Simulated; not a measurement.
# PtSeS: electron bands

A single layer of PtSeS with a hexagonal cell, 2.6 Å from its lowest to its highest nuclei, a = 3.624 Å in the plane. The bands below were calculated with the PBE functional (a plane-wave cutoff of 420 eV and 6 × 6 × 1 k-points). Dots are the computed points. Zero is the top of the valence band.

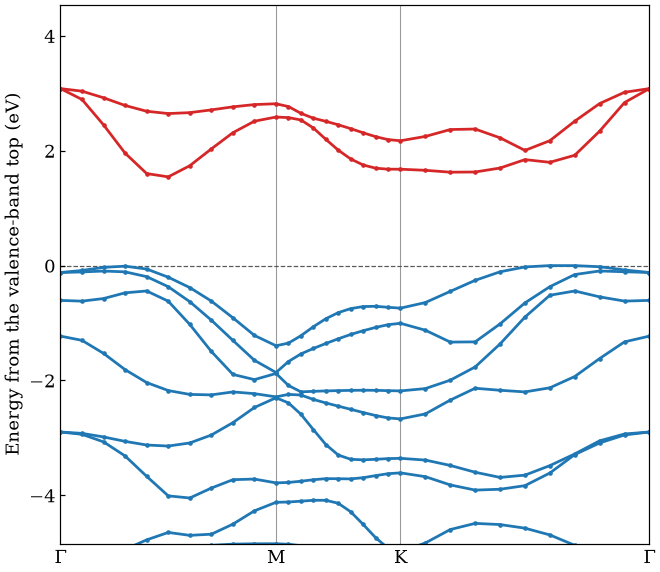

Along this path the valence-band top lies between Γ and K (about 40 % of the way from Γ) and the conduction-band bottom between M and Γ (about 50 % of the way from M). That makes an indirect gap of 1.54 eV. Vertical transitions start at 1.66 eV, between Γ and M (about 40 % of the way from Γ). Another maximum, between Γ and M (about 30 % of the way from Γ), lies only 10 meV lower. Gaps from PBE tend to fall short of measured ones, often by a third or more. Spin–orbit coupling is left out.

```
point  highest filled (eV)  lowest empty (eV)  difference (eV)
    Γ                −0.12               3.08             3.20
    M                −1.40               2.59             3.98
    K                −0.74               1.68             2.42
```

The run (SCF and bands, PBE, PtSeS, 3 atoms, k-mesh 6×6×1, cutoff 420 eV) took 5 s on 4 threads of Arm Neoverse V2, shared host.
